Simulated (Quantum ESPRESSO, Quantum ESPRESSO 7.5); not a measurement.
# Cu(100), 5 layers against a metal electrode, stepped through the charge of the slab

What law, if any, do the results for Cu(100), 5 layers against a metal electrode follow against the charge of the slab?

Calculated with Quantum ESPRESSO 7.5; plane-wave DFT, PBE, GBRV ultrasoft pseudopotentials.

### Step 1. The starting structure

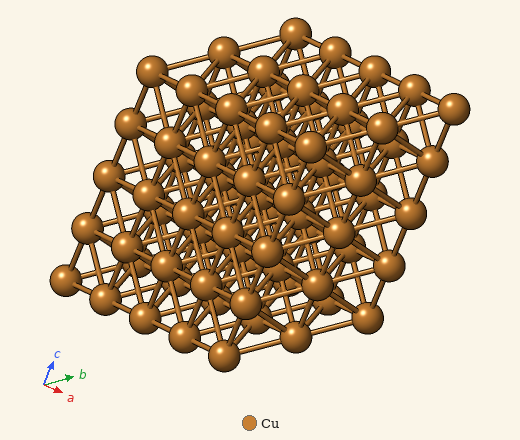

The starting structure, seen from the side, with the c axis up (copper orange). 4×2×4 cells are drawn. Some periodic images of atoms are drawn too.

Set-up: The slab is relaxed neutral, then held. ESM with bc3: vacuum below and a metal electrode about 6 Å above the top atoms. Cold smearing of 0.02 Ry. Charges are set per cell from the starting area. The slabs take the lattice constants of the bulk relaxed by the same program.

Members 2, 3, 4.5, 6, 7 and 8 took the same steps and show in the table alone.

### Step 2. Relaxing cell and ions of the reference

The bulk crystal is relaxed in cell and atoms; the members are built on its lattice constants.

Input file ref.vc.in:

```
&control
  prefix = 'ref.vc'
  outdir = './out'
  pseudo_dir = './pseudo'
  nstep = 40
  forc_conv_thr = 0.0003
  calculation = 'vc-relax'
/
&system
  ibrav = 0
  nat = 1
  ntyp = 1
  ecutwfc = 50
  ecutrho = 250
  occupations = 'smearing'
  smearing = 'mv'
  degauss = 0.02
/
&electrons
  conv_thr = 1e-09
  mixing_beta = 0.4
  electron_maxstep = 120
/
&ions
/
&cell
  press_conv_thr = 0.3
/
ATOMIC_SPECIES
  Cu  63.5460  cu_pbe_v1.2.uspp.F.UPF
CELL_PARAMETERS angstrom
  0.00000000000000 1.80500000000000 1.80500000000000
  1.80500000000000 0.00000000000000 1.80500000000000
  1.80500000000000 1.80500000000000 0.00000000000000
ATOMIC_POSITIONS crystal
  Cu  0.000000000000 0.000000000000 0.000000000000
K_POINTS automatic
  19 19 19 0 0 0
```

Launch:

```bash
$ OMP_NUM_THREADS=1 mpirun -n 4 pw.x -nk 4 -in ref.vc.in > ref.vc.out
```

Output:

```text
Program PWSCF v.7.5 starts
[citation notice left out]

     Parallel version (MPI & OpenMP), running on       4 processor cores
     Number of MPI processes:                 4
     Threads/MPI process:                     1

     MPI processes distributed on     1 nodes
[...]
Current dimensions of program PWSCF are:
     Max number of different atomic species (ntypx) = 10
     Max number of k-points (npk) =  40000
     Max angular momentum in pseudopotentials (lmaxx) =  4
     Message from routine setup:
     using ibrav=0 with symmetry is DISCOURAGED, use correct ibrav instead

     K-points division:     npool     =       4
     Subspace diagonalization in iterative solution of the eigenvalue problem:
     a serial algorithm will be used

     G-vector sticks info
     --------------------
     sticks:   dense  smooth     PW     G-vecs:    dense   smooth      PW
     Sum         397     313    109                 5209     3767     749

     Using Slab Decomposition

     bravais-lattice index     =            0
     lattice parameter (alat)  =       4.8238  a.u.
     unit-cell volume          =      79.3703 (a.u.)^3
     number of atoms/cell      =            1
     number of atomic types    =            1
     number of electrons       =        19.00
     number of Kohn-Sham states=           14
     kinetic-energy cutoff     =      50.0000  Ry
     charge density cutoff     =     250.0000  Ry
     scf convergence threshold =      1.0E-09
     mixing beta               =       0.4000
     number of iterations used =            8  plain     mixing
     energy convergence thresh.=      1.0E-04
     force convergence thresh. =      3.0E-04
     press convergence thresh. =      3.0E-01
     Exchange-correlation= SLA  PW   PBE  PBE
                           (   1   4   3   4   0   0   0)
     nstep                     =           40

     celldm(1)=   4.823820  celldm(2)=   0.000000  celldm(3)=   0.000000
     celldm(4)=   0.000000  celldm(5)=   0.000000  celldm(6)=   0.000000

     crystal axes: (cart. coord. in units of alat)
               a(1) = (   0.000000   0.707107   0.707107 )
               a(2) = (   0.707107   0.000000   0.707107 )
               a(3) = (   0.707107   0.707107   0.000000 )

     reciprocal axes: (cart. coord. in units 2 pi/alat)
               b(1) = ( -0.707107  0.707107  0.707107 )
               b(2) = (  0.707107 -0.707107  0.707107 )
               b(3) = (  0.707107  0.707107 -0.707107 )

     PseudoPot. # 1 for Cu read from file:
     ./pseudo/cu_pbe_v1.2.uspp.F.UPF
     Pseudo is Ultrasoft + core correction, Zval = 19.0
     Generated by new atomic code, or converted to UPF format
     Using radial grid of  867 points,  6 beta functions with:
                l(1) =   0
                l(2) =   0
                l(3) =   1
                l(4) =   1
                l(5) =   2
                l(6) =   2
     Q(r) pseudized with  8 coefficients,  rinner =    1.150   1.150   1.150
                                                       1.150   1.150

     atomic species   valence    mass     pseudopotential
     Cu               19.00    63.54600     Cu( 1.00)

     48 Sym. Ops., with inversion, found

   Cartesian axes

     site n.     atom                  positions (alat units)
         1        Cu     tau(   1) = (   0.0000000   0.0000000   0.0000000  )

     number of k points=   220  Marzari-Vanderbilt smearing, width (Ry)=  0.0200

     Number of k-points >= 100: set verbosity='high' to print them.

     Dense  grid:     5209 G-vectors     FFT dimensions: (  25,  25,  25)

     Smooth grid:     3767 G-vectors     FFT dimensions: (  24,  24,  24)

     Estimated max dynamical RAM per process >      15.59 MB

     Estimated total dynamical RAM >      58.55 MB

     Check: negative core charge=   -0.000002

     Initial potential from superposition of free atoms

     starting charge      18.0000, renormalised to      19.0000
     Starting wfcs are   13 randomized atomic wfcs +    1 random wfcs

     total cpu time spent up to now is        0.9 secs

     per-process dynamical memory:    17.5 Mb

     Self-consistent Calculation

     iteration #  1     ecut=    50.00 Ry     beta= 0.40
     Davidson diagonalization with overlap
     ethr =  1.00E-02,  avg # of iterations =  5.2

     total cpu time spent up to now is        1.5 secs

     total energy              =    -401.74177825 Ry
     estimated scf accuracy    <       5.15881734 Ry

     iteration #  2     ecut=    50.00 Ry     beta= 0.40
[...]
total energy              =    -403.48712217 Ry
     estimated scf accuracy    <       2.87936924 Ry

     iteration #  3     ecut=    50.00 Ry     beta= 0.40
[...]
total energy              =    -403.79595593 Ry
     estimated scf accuracy    <       0.11631678 Ry

     iteration #  4     ecut=    50.00 Ry     beta= 0.40
[...]
total energy              =    -403.81800151 Ry
     estimated scf accuracy    <       0.08966849 Ry

     iteration #  5     ecut=    50.00 Ry     beta= 0.40
[...]
total energy              =    -403.80946088 Ry
     estimated scf accuracy    <       0.18564559 Ry

     iteration #  6     ecut=    50.00 Ry     beta= 0.40
[...]
total energy              =    -403.81667927 Ry
     estimated scf accuracy    <       0.19553890 Ry

     iteration #  7     ecut=    50.00 Ry     beta= 0.40
[...]
total energy              =    -403.81418477 Ry
     estimated scf accuracy    <       0.20705957 Ry

     iteration #  8     ecut=    50.00 Ry     beta= 0.40
[...]
total energy              =    -403.81364108 Ry
     estimated scf accuracy    <       0.19134016 Ry

     iteration #  9     ecut=    50.00 Ry     beta= 0.40
[...]
total energy              =    -403.79892687 Ry
     estimated scf accuracy    <       0.18711375 Ry

     iteration # 10     ecut=    50.00 Ry     beta= 0.40
[...]
total energy              =    -403.79862490 Ry
     estimated scf accuracy    <       0.10981466 Ry

     iteration # 11     ecut=    50.00 Ry     beta= 0.40
[...]
total energy              =    -403.79739119 Ry
[...]
!    total energy              =    -403.78377222 Ry
     estimated scf accuracy    <          1.3E-10 Ry
     smearing contrib. (-TS)   =      -0.00009712 Ry
     internal energy E=F+TS    =    -403.78367510 Ry

     The total energy is F=E-TS. E is the sum of the following terms:
     one-electron contribution =    -268.65687450 Ry
     hartree contribution      =     145.78043893 Ry
     xc contribution           =     -38.81380584 Ry
     ewald contribution        =    -242.09343369 Ry

     convergence has been achieved in   7 iterations

     Forces acting on atoms (cartesian axes, Ry/au):

     atom    1 type  1   force =     0.00000000    0.00000000    0.00000000

     Total force =     0.000000     Total SCF correction =     0.000000

     Computing stress (Cartesian axis) and pressure

          total   stress  (Ry/bohr**3)                   (kbar)     P=        2.15
   0.00001464   0.00000000  -0.00000000            2.15        0.00       -0.00
   0.00000000   0.00001464  -0.00000000            0.00        2.15       -0.00
  -0.00000000  -0.00000000   0.00001464           -0.00       -0.00        2.15

     Energy error            =      2.8E-05 Ry
     Gradient error          =      0.0E+00 Ry/Bohr
     Cell gradient error     =      2.2E+00 kbar

     number of scf cycles    =   2
     number of bfgs steps    =   1

     enthalpy           old  =    -403.7837438705 Ry
     enthalpy           new  =    -403.7837722216 Ry

     CASE: enthalpy          _new < enthalpy          _old

     new trust radius        =       0.0007887614 bohr
     new conv_thr            =            1.0E-11 Ry

     new unit-cell volume =     79.99561 a.u.^3 (    11.85413 Ang^3 )
     density =      8.90159 g/cm^3

CELL_PARAMETERS (angstrom)
   0.000000000   1.809727509   1.809727509
   1.809727509   0.000000000   1.809727509
   1.809727509   1.809727509   0.000000000

ATOMIC_POSITIONS (crystal)
Cu               0.0000000000        0.0000000000        0.0000000000

[...]
NEW-OLD atomic charge density approx. for the potential
     New effective cutoffs (rho, wfc):  246.41   49.73

     Check: negative core charge=   -0.000002

     total cpu time spent up to now is       14.2 secs

     per-process dynamical memory:    23.2 Mb

     Self-consistent Calculation

     iteration #  1     ecut=    50.00 Ry     beta= 0.40
     Davidson diagonalization with overlap
     ethr =  1.00E-06,  avg # of iterations =  2.0

     Threshold (ethr) on eigenvalues was too large:
     Diagonalizing with lowered threshold

     Davidson diagonalization with overlap
     ethr =  1.23E-08,  avg # of iterations =  1.0

     total cpu time spent up to now is       15.1 secs

     total energy              =    -403.78377266 Ry
     estimated scf accuracy    <       0.00000257 Ry

[...]
iteration #  7     ecut=    50.00 Ry     beta= 0.40
[...]
End of self-consistent calculation

     Number of k-points >= 100: set verbosity='high' to print the bands.

     the Fermi energy is    16.0519 ev

!    total energy              =    -403.78377368 Ry
     estimated scf accuracy    <          7.6E-12 Ry
     smearing contrib. (-TS)   =      -0.00009786 Ry
     internal energy E=F+TS    =    -403.78367582 Ry

     The total energy is F=E-TS. E is the sum of the following terms:
     one-electron contribution =    -268.83763657 Ry
     hartree contribution      =     145.85382198 Ry
     xc contribution           =     -38.81320051 Ry
     ewald contribution        =    -241.98666071 Ry

     convergence has been achieved in   7 iterations

     Forces acting on atoms (cartesian axes, Ry/au):

     atom    1 type  1   force =     0.00000000    0.00000000    0.00000000

     Total force =     0.000000     Total SCF correction =     0.000000

     Computing stress (Cartesian axis) and pressure

          total   stress  (Ry/bohr**3)                   (kbar)     P=        0.83
   0.00000566  -0.00000000  -0.00000000            0.83       -0.00       -0.00
  -0.00000000   0.00000566   0.00000000           -0.00        0.83        0.00
  -0.00000000   0.00000000   0.00000566           -0.00        0.00        0.83

     Energy error            =      1.5E-06 Ry
     Gradient error          =      0.0E+00 Ry/Bohr
     Cell gradient error     =      8.3E-01 kbar

     number of scf cycles    =   3
     number of bfgs steps    =   2

     enthalpy           old  =    -403.7837722216 Ry
     enthalpy           new  =    -403.7837736799 Ry

     CASE: enthalpy          _new < enthalpy          _old

     new trust radius        =       0.0004977985 bohr
     new conv_thr            =            1.0E-11 Ry

     new unit-cell volume =     80.06241 a.u.^3 (    11.86403 Ang^3 )
     density =      8.89417 g/cm^3

CELL_PARAMETERS (angstrom)
   0.000000000   1.810231130   1.810231130
   1.810231130   0.000000000   1.810231130
   1.810231130   1.810231130   0.000000000

ATOMIC_POSITIONS (crystal)
Cu               0.0000000000        0.0000000000        0.0000000000

[...]
NEW-OLD atomic charge density approx. for the potential
     New effective cutoffs (rho, wfc):  246.27   49.70

     Check: negative core charge=   -0.000002

     total cpu time spent up to now is       17.7 secs

     per-process dynamical memory:    23.2 Mb

[...]
!    total energy              =    -403.78377386 Ry
[...]
Total force =     0.000000     Total SCF correction =     0.000000
[...]
number of bfgs steps    =   3
[...]
new trust radius        =       0.0001458832 bohr
[...]
!    total energy              =    -403.78377387 Ry
[...]
Total force =     0.000000     Total SCF correction =     0.000000
[...]
Self-consistent Calculation

     iteration #  1     ecut=    50.00 Ry     beta= 0.40
     Davidson diagonalization with overlap
     ethr =  1.00E-06,  avg # of iterations = 13.0

     total cpu time spent up to now is       26.0 secs

     total energy              =    -401.62137195 Ry
     estimated scf accuracy    <       5.37611706 Ry

[...]
iteration # 19     ecut=    50.00 Ry     beta= 0.40
[...]
End of self-consistent calculation

     Number of k-points >= 100: set verbosity='high' to print the bands.

     the Fermi energy is    16.0395 ev

!    total energy              =    -403.78384067 Ry
     estimated scf accuracy    <          6.7E-13 Ry
     smearing contrib. (-TS)   =      -0.00009824 Ry
     internal energy E=F+TS    =    -403.78374242 Ry

     The total energy is F=E-TS. E is the sum of the following terms:
     one-electron contribution =    -268.91832175 Ry
     hartree contribution      =     145.88657352 Ry
     xc contribution           =     -38.81293339 Ry
     ewald contribution        =    -241.93906081 Ry

     convergence has been achieved in  19 iterations

     Forces acting on atoms (cartesian axes, Ry/au):

     atom    1 type  1   force =     0.00000000    0.00000000    0.00000000

     Total force =     0.000000     Total SCF correction =     0.000000

     Computing stress (Cartesian axis) and pressure

          total   stress  (Ry/bohr**3)                   (kbar)     P=        0.41
   0.00000277  -0.00000000   0.00000000            0.41       -0.00        0.00
  -0.00000000   0.00000277   0.00000000           -0.00        0.41        0.00
   0.00000000  -0.00000000   0.00000277            0.00       -0.00        0.41

[...]
=------------------------------------------------------------------------------=
   JOB DONE.
=------------------------------------------------------------------------------=
```

Wall time 34 s (4 MPI ranks of Intel Xeon Platinum 8488C (Sapphire Rapids), shared host); peak memory 0.26 GiB; 2.3 min of CPU time.

Relaxation path:

| step | energy less that of the first step (eV) | largest force (eV/Å) | volume (Å³) |
| --- | --- | --- | --- |
| 1 | 0.0000 | 0.0000 | 11.76 |
| 2 | -0.0004 | 0.0000 | 11.84 |
| 3 | -0.0004 | 0.0000 | 11.85 |
| 4 | -0.0004 | 0.0000 | 11.86 |
| 5 | -0.0004 | 0.0000 | 11.86 |
| 6 | -0.0013 | 0.0000 | 11.86 |

| conventional cell, symmetrised | before | after | change |
| --- | --- | --- | --- |
| a (Å) | 3.610 | 3.620 | +0.3 % |
| b (Å) | 3.610 | 3.620 | +0.3 % |
| c (Å) | 3.610 | 3.620 | +0.3 % |
| volume (Å³/atom) | 11.76 | 11.86 | +0.8 % |

The relaxed structure:

```xyz
1
Lattice="0.0000 1.8101 1.8101 1.8101 0.0000 1.8101 1.8101 1.8101 0.0000" Properties=species:S:1:pos:R:3 pbc="T T T"
Cu    0.0000    0.0000    0.0000
```

 The last row is no step: it is a fresh SCF in the final cell with a new plane-wave basis, -1 meV from the row before.

Numbers from this step:

```
free energy  : -5493.7590 eV
Fermi energy : 16.04 eV
```

[end of part 1 of 4]

[Logs are printed without paths, hosts, clocks, repeated set-up lines and the standing remarks that a program may print on its own settings, such as how far it seeks lower states.]

[Hosts, paths, dates, database ids (printed as entryN), source tags and the programs' standing remarks are cut or masked in the printed files.]

[Maps of the electrostatic potential energy from the unnamed code leave out the sawtooth potential of an applied field or a dipole correction, so their vacuum need not be flat; planar profiles and work functions include it.]
